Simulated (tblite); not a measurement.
**CHClF$_{3}$Ge (charge −1): molecular dynamics (part 1 of 2)**

CHClF$_{3}$Ge, charge −1, computed with GFN2-xTB Langevin dynamics, gas phase (tblite 0.8.0).

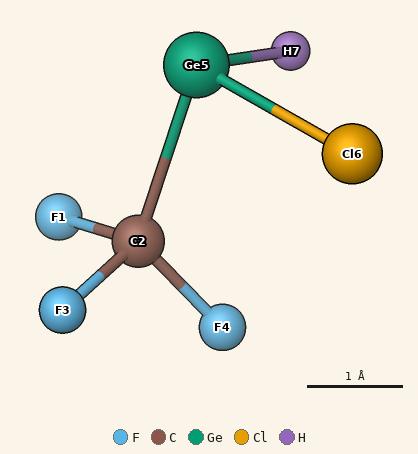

**Figure 1.** The input geometry (ball-and-stick view, seen at a tilt; atoms are numbered from 1 in the order of the input). Sticks mark near contacts. Bond lengths as drawn: Cl–Ge 2.27 Å, C–F 1.36 to 1.38 Å, C–Ge 2.12 Å and Ge–H 1.68 Å.

Input:
```
{"job": {"kind": "md", "xc": "GFN2-xTB", "basis": "xTB", "temperature": 600, "steps": 2000, "every": 50}, "charge": -1, "multiplicity": 1}
F     -1.464936     1.214127     0.128108
C     -0.758458     0.034830     0.036568
F     -1.503897    -0.836639     0.797830
F     -0.959728    -0.376705    -1.240039
Ge     1.183686     0.353499     0.833962
Cl     2.005154    -1.585314    -0.001207
H      1.501512     1.201106    -0.582299
```

The first line tells a small driver script what to run in tblite; the rest is the geometry in Å.

Hardware: 1 CPU thread, shared host.

Launched with:
```bash
OMP_NUM_THREADS=1 python <driver script> task.json out
```

What the program printed:
```
t/fs     T/K      E/eV
    0.0   485.4   -643.60798
   25.0   649.6   -643.41346
   50.0   412.4   -643.07511
   75.0   481.8   -643.30968
  100.0   258.7   -643.29420
  125.0   406.7   -643.27412
  150.0   649.7   -643.35851
  175.0   551.8   -643.20323
  200.0   447.8   -643.41913
  225.0   488.5   -643.41726
  250.0   792.0   -643.37522
  275.0   726.0   -643.29358
  300.0   555.3   -643.03847
  325.0   505.0   -642.98985
  350.0   797.8   -643.31271
  375.0   939.1   -643.28828
  400.0   600.4   -643.08719
  425.0   438.0   -643.11744
  450.0  1084.3   -643.30034
  475.0   739.9   -643.12851
  500.0   664.2   -643.03092
  525.0   848.3   -643.09401
  550.0   880.9   -643.02705
  575.0   895.0   -643.28484
  600.0   749.7   -643.23126
  625.0   785.4   -643.07652
  650.0   576.6   -642.98002
  675.0   336.4   -643.01297
  700.0   719.5   -643.19951
  725.0   490.5   -643.13659
  750.0   828.6   -643.23252
  775.0   765.3   -643.34353
  800.0   540.0   -643.20699
  825.0   348.8   -643.28024
  850.0   710.5   -643.50779
  875.0   509.1   -643.30629
  900.0   375.7   -643.13914
  925.0   663.7   -643.10408
  950.0   614.0   -643.27187
  975.0   636.7   -643.29575
 1000.0   681.9   -643.22662
```

Trajectory as extended XYZ (Å, eV, eV/Å), 41 frames, from step=0 to step=40:
```
7
Properties=species:S:1:pos:R:3:forces:R:3 step=0 time_fs=0.0 energy=-643.60798 temperature=485.4
F    -1.4649    1.2141    0.1281    0.0003  -0.0066   0.0030
C    -0.7585    0.0348    0.0366    0.0009   0.0038  -0.0038
F    -1.5039   -0.8366    0.7978   -0.0043   0.0021   0.0053
F    -0.9597   -0.3767   -1.2400    0.0007   0.0001  -0.0050
Ge    1.1837    0.3535    0.8340    0.0010   0.0026  -0.0010
Cl    2.0052   -1.5853   -0.0012    0.0008  -0.0005  -0.0005
H     1.5015    1.2011   -0.5823    0.0006  -0.0014   0.0020
7
Properties=species:S:1:pos:R:3:forces:R:3 step=1 time_fs=25.0 energy=-643.41346 temperature=649.6
F    -1.5455    1.2616    0.1648    0.1416  -0.1680  -0.0727
C    -0.8351    0.0899    0.0870   -0.5044  -0.8580  -1.1697
F    -1.6026   -0.8164    0.7674    0.1526   0.2194   0.8316
F    -1.0655   -0.3999   -1.1993    0.4478   0.8284   0.1985
Ge    1.1499    0.3768    0.8435    0.4287  -0.7590   0.0248
Cl    2.1743   -1.6435   -0.0138   -0.4272   0.6383   0.3217
H     1.6354    1.1484   -0.5274   -0.2391   0.0989  -0.1343
7
Properties=species:S:1:pos:R:3:forces:R:3 step=2 time_fs=50.0 energy=-643.07511 temperature=412.4
F    -1.6027    1.2453    0.1943    0.4880  -0.4511  -0.1422
C    -0.9295    0.0178    0.0857   -0.7348   0.7248  -0.2631
F    -1.7529   -0.7782    0.8866    0.7372   0.1035  -0.8891
F    -1.0955   -0.3207   -1.2342   -0.2884  -0.2082   0.7643
Ge    1.1060    0.3507    0.8284    0.5565  -0.5969   0.9190
Cl    2.2649   -1.6805    0.0628   -0.4609   0.7397  -0.0057
H     1.7454    1.7340   -0.1843   -0.2977  -0.3118  -0.3832
7
Properties=species:S:1:pos:R:3:forces:R:3 step=3 time_fs=75.0 energy=-643.30968 temperature=481.8
F    -1.5947    1.3128    0.1973    0.3242  -0.6883   0.4114
C    -1.0253    0.0260    0.1531   -0.3574   0.3463  -0.0004
F    -1.8982   -0.7566    0.9218    0.3137   0.4350  -0.5760
F    -1.2559   -0.3064   -1.1543    0.0321  -0.3821   0.6207
Ge    1.0912    0.2878    0.8814   -0.4546  -0.2236  -1.1202
Cl    2.2797   -1.5866    0.1294   -0.3315   0.2083   0.2673
H     1.0434    0.8049   -0.7568    0.4734   0.3044   0.3971
7
Properties=species:S:1:pos:R:3:forces:R:3 step=4 time_fs=100.0 energy=-643.29420 temperature=258.7
F    -1.6200    1.3213    0.2362   -0.2746  -0.0951   0.0776
C    -1.1327    0.0462    0.2082    0.6677  -0.5875  -1.0708
F    -1.9972   -0.7309    0.9167   -0.1685   0.1860   0.8311
F    -1.3964   -0.4289   -1.0659    0.2461   0.4674  -0.1476
Ge    1.0134    0.2392    0.8880    0.1722   0.3680   0.1250
Cl    2.2125   -1.5192    0.1392   -0.2093  -0.1678  -0.0601
H     1.6194    1.2096   -0.5592   -0.4335  -0.1710   0.2449
7
Properties=species:S:1:pos:R:3:forces:R:3 step=5 time_fs=125.0 energy=-643.27412 temperature=406.7
F    -1.6974    1.1930    0.3259    0.1676   0.6212  -0.6019
C    -1.1875   -0.0814    0.1846    1.3289   0.6652   0.9777
F    -2.0312   -0.7045    1.0541   -0.4244  -1.2702   0.1785
F    -1.4838   -0.4880   -1.0680   -0.3622  -0.1188  -0.0317
Ge    1.0020    0.2448    0.9048   -1.2977   0.4859  -0.5547
Cl    2.0803   -1.5114    0.1162    0.0863  -0.3379  -0.2137
H     0.8397    1.0736   -0.6466    0.5016  -0.0455   0.2457
7
Properties=species:S:1:pos:R:3:forces:R:3 step=6 time_fs=150.0 energy=-643.35851 temperature=649.7
F    -1.6461    1.1715    0.3675    0.2874  -0.4869  -0.1835
C    -1.1495   -0.1598    0.2621   -0.4187   1.0970  -0.5614
F    -1.9388   -0.7853    1.1873    0.3164  -0.2883  -0.2362
F    -1.6302   -0.5546   -0.9799    0.2793   0.0423   0.8160
Ge    0.9536    0.3455    0.8650    0.0123  -0.6207   0.2610
Cl    1.9687   -1.5206   -0.0117   -0.1333   0.0310   0.1980
H     1.4552    1.1043   -0.5114   -0.3434   0.2256  -0.2940
7
Properties=species:S:1:pos:R:3:forces:R:3 step=7 time_fs=175.0 energy=-643.20323 temperature=551.8
F    -1.5614    1.1656    0.4257   -1.6234   1.2065   0.1789
C    -1.1554   -0.0834    0.3482    0.9762  -2.0230  -1.2443
F    -1.7837   -0.7963    1.3322   -0.2345   0.2502   0.2785
F    -1.7611   -0.6541   -0.8332    0.6298   0.8965   1.1330
Ge    0.8952    0.4452    0.7544   -0.0805  -0.6607  -0.3519
Cl    1.8442   -1.5235   -0.1646   -0.1688   0.5600   0.0852
H     0.5648    1.4320   -0.6293    0.5013  -0.2295  -0.0794
7
Properties=species:S:1:pos:R:3:forces:R:3 step=8 time_fs=200.0 energy=-643.41913 temperature=447.8
F    -1.6589    1.1654    0.4738   -0.1053  -0.1758   0.1974
C    -1.1300   -0.1523    0.3778    0.2292   1.3618   0.6752
F    -1.6753   -0.7653    1.4847    0.0651  -0.0319  -0.1971
F    -1.7868   -0.6215   -0.6675   -0.2843  -0.7087  -0.6759
Ge    0.8864    0.5137    0.6387    0.3209  -0.8629  -0.5188
Cl    1.7083   -1.4963   -0.2616    0.0016   0.2501   0.3527
H     0.9305    1.0599   -0.9567   -0.2272   0.1674   0.1665
7
Properties=species:S:1:pos:R:3:forces:R:3 step=9 time_fs=225.0 energy=-643.41726 temperature=488.5
F    -1.7893    1.1746    0.5128   -0.0598  -0.6580   0.4934
C    -1.1801   -0.0805    0.3874    0.8867   0.6633   1.1167
F    -1.5080   -0.8253    1.5809   -0.1602   0.8960  -1.1538
F    -1.8551   -0.6403   -0.6063   -0.2550  -0.5668  -0.2269
Ge    0.9593    0.5160    0.5259   -0.6881  -0.2146  -0.4184
Cl    1.6213   -1.4750   -0.3048    0.1076   0.0458  -0.0418
H     0.6528    1.2744   -1.0526    0.1687  -0.1658   0.2309
7
Properties=species:S:1:pos:R:3:forces:R:3 step=10 time_fs=250.0 energy=-643.37522 temperature=792.0
F    -1.9727    1.0574    0.6543   -0.3217   0.6914   0.1965
C    -1.1199    0.0522    0.4623   -0.4496  -1.8867  -1.3741
F    -1.2747   -0.7612    1.5490    0.0646   0.1715   0.3191
F    -1.8369   -0.7612   -0.5474    1.0776   1.1597   0.9537
Ge    1.0105    0.5621    0.4097   -0.3924  -0.4704  -0.2983
Cl    1.5048   -1.5253   -0.3913    0.0657   0.2846   0.1439
H     0.8281    1.1657   -1.1566   -0.0443   0.0499   0.0593
7
Properties=species:S:1:pos:R:3:forces:R:3 step=11 time_fs=275.0 energy=-643.29358 temperature=726.0
F    -2.2089    0.8765    0.7553    0.7711  -0.0586   0.1614
C    -1.1212    0.0228    0.4996   -0.5322  -0.2827  -0.4803
F    -1.0028   -0.7359    1.6347   -0.0639   0.2851   0.3864
F    -1.7030   -0.8645   -0.3719    0.3133   0.2515  -0.1938
Ge    1.0546    0.5922    0.2768   -0.3269  -0.7661   0.1396
Cl    1.3594   -1.6145   -0.4859    0.1026   0.6709   0.1032
H     1.0377    1.3183   -1.2716   -0.2642  -0.1001  -0.1165
7
Properties=species:S:1:pos:R:3:forces:R:3 step=12 time_fs=300.0 energy=-643.03847 temperature=555.3
F    -2.3463    0.6935    0.8241    0.8061  -0.1001   0.2354
C    -1.1487    0.0285    0.5248    1.1554   0.8181   2.3004
F    -0.8126   -0.7270    1.7902   -0.8638   0.8418  -0.9330
F    -1.5221   -0.8934   -0.2808   -0.8504  -1.6453  -1.4108
Ge    1.0099    0.5205    0.1413   -0.5628  -0.2230   0.2771
Cl    1.2221   -1.6306   -0.5075    0.3672  -0.0011   0.0118
H     0.4947    0.8878   -1.3548   -0.0517   0.3095  -0.4809
7
Properties=species:S:1:pos:R:3:forces:R:3 step=13 time_fs=325.0 energy=-642.98985 temperature=505.0
F    -2.3234    0.6183    0.9184   -1.0897   1.1652   0.0167
C    -1.1454    0.0118    0.7243    0.9770   0.4481  -2.6378
F    -0.9614   -0.6169    1.8613    0.4095  -1.5695   1.7917
F    -1.4650   -0.9207   -0.2704   -0.5057  -0.3371   0.5194
Ge    0.9243    0.4363   -0.0058   -0.0418   1.5017   0.5380
Cl    1.2183   -1.6130   -0.4730    0.3516  -1.0158  -0.3618
H     0.3863    1.0601   -1.6599   -0.1009  -0.1925   0.1338
7
Properties=species:S:1:pos:R:3:forces:R:3 step=14 time_fs=350.0 energy=-643.31271 temperature=797.8
F    -2.2584    0.8208    0.8635    0.5537  -0.1615   0.2727
C    -1.1773   -0.0479    0.7555    0.1011  -0.0144  -0.2377
F    -1.1288   -0.7172    1.9876   -0.2109   0.3891  -0.7021
F    -1.6123   -0.9451   -0.1584   -0.3570  -0.4019   0.2779
Ge    0.8334    0.4618   -0.0615   -0.2419  -0.1161  -0.2989
Cl    1.3120   -1.7113   -0.5014    0.0757   0.1842   0.1648
H     0.1012    0.6352   -1.7672    0.0793   0.1206   0.5232
7
Properties=species:S:1:pos:R:3:forces:R:3 step=15 time_fs=375.0 energy=-643.28828 temperature=939.1
F    -1.9493    0.9724    0.7807    0.2491  -1.0890  -0.0194
C    -1.1666   -0.1847    0.6981   -0.6811  -1.1431   0.7796
F    -1.3161   -0.8154    1.9562    0.5263   1.1808  -0.0762
F    -1.8670   -1.1492   -0.0031    0.2259   1.2401  -0.5397
Ge    0.7595    0.5141   -0.0200   -0.4849  -0.9968   0.0141
Cl    1.4208   -1.7326   -0.5409   -0.1570   0.7883   0.0733
H    -0.2790    0.7533   -1.3253    0.3218   0.0196  -0.2316
7
Properties=species:S:1:pos:R:3:forces:R:3 step=16 time_fs=400.0 energy=-643.08719 temperature=600.4
F    -1.7108    0.8287    0.6701   -0.9694  -0.4148  -0.1011
C    -1.2056   -0.5021    0.7096   -0.3409   0.2649  -0.3040
F    -1.5081   -0.8613    2.0000    0.4007   0.0398  -0.1291
F    -2.0779   -1.3107   -0.0211    0.4394   0.9413   0.2522
Ge    0.6438    0.5054   -0.0428    0.7737  -0.8006   1.1982
Cl    1.4368   -1.5949   -0.4991    0.2768   0.0925  -0.1567
H     0.1782    0.7346   -1.5360   -0.5803  -0.1231  -0.7596
7
Properties=species:S:1:pos:R:3:forces:R:3 step=17 time_fs=425.0 energy=-643.11744 temperature=438.0
F    -1.8058    0.6961    0.5233   -0.9385   1.0379   0.7384
C    -1.2893   -0.5946    0.6689    1.0330   1.2011  -0.6975
F    -1.5114   -0.8946    1.9857   -0.2386  -0.1515   0.1267
F    -2.1962   -1.2576   -0.0617   -0.3432  -1.1818  -0.0942
Ge    0.5504    0.4490   -0.0610   -0.4022  -0.3145  -0.0719
Cl    1.4798   -1.4885   -0.4028    0.7203  -0.6867  -0.1928
H    -0.2559    0.3720   -1.6197    0.1693   0.0955   0.1914
7
Properties=species:S:1:pos:R:3:forces:R:3 step=18 time_fs=450.0 energy=-643.30034 temperature=1084.3
F    -2.0910    0.8349    0.5187   -1.2624   0.5546   0.4379
C    -1.4448   -0.3164    0.4933    0.9574  -2.6571  -0.3105
F    -1.4528   -0.9038    1.7561   -0.0642   0.9284   0.3867
F    -2.2280   -1.2798   -0.1482    0.0358   0.9907  -0.2913
Ge    0.4513    0.3731   -0.0992    0.1226   0.2511  -0.7385
Cl    1.6777   -1.4633   -0.4067    0.0239  -0.2852   0.0940
H    -0.2357    0.2166   -1.7768    0.1870   0.2174   0.4216
7
Properties=species:S:1:pos:R:3:forces:R:3 step=19 time_fs=475.0 energy=-643.12851 temperature=739.9
F    -2.3928    0.7966    0.6685    0.7905  -1.2598  -1.1151
C    -1.5186   -0.3045    0.3028   -1.8621  -0.1735   1.2927
F    -1.3551   -0.8277    1.5853   -0.0581  -0.2583  -0.7340
F    -2.2662   -1.2271   -0.3786    0.0413   0.7028   0.5611
Ge    0.3397    0.3642   -0.1281    1.8289   1.3051   0.0555
Cl    1.8595   -1.3904   -0.4191   -0.3929  -0.1202  -0.0188
H     0.1561    0.5237   -1.7790   -0.3476  -0.1961  -0.0414
7
Properties=species:S:1:pos:R:3:forces:R:3 step=20 time_fs=500.0 energy=-643.03092 temperature=664.2
F    -2.5601    0.6728    0.6420    1.3675  -0.4776  -0.1330
C    -1.5591   -0.3325    0.2794   -2.2400   0.9763   0.3172
F    -1.3192   -0.9059    1.4831   -0.7910  -0.9166  -0.0277
F    -2.3972   -1.0716   -0.5400    1.0488  -0.4387   0.9097
Ge    0.2849    0.4606   -0.1792    0.7129   0.4801  -0.5171
Cl    1.8385   -1.3101   -0.4979   -0.4463   0.1282   0.1348
H    -0.3417    0.2253   -1.6407    0.3481   0.2483  -0.6838
7
Properties=species:S:1:pos:R:3:forces:R:3 step=21 time_fs=525.0 energy=-643.09401 temperature=848.3
F    -2.6112    0.6802    0.6377   -0.2243   0.0912   1.1146
C    -1.7538   -0.3113    0.3294    1.7794  -0.5612  -1.2020
F    -1.4332   -1.1592    1.4357   -1.2412   1.0129  -0.8939
F    -2.4740   -1.0304   -0.5874    0.0731  -0.5600   0.4561
Ge    0.2640    0.5604   -0.3035    0.3993   0.0365   0.8749
Cl    1.6582   -1.3347   -0.5343   -0.4514   0.3171  -0.1089
H     0.0418    0.8427   -1.9479   -0.3349  -0.3364  -0.2409
```

Run time: the tblite run behind this (7 atoms in its input) took 16 s of wall time on one thread of Intel Xeon Platinum 8175M, with a peak memory of 0.18 GiB. The machine was shared with other jobs.
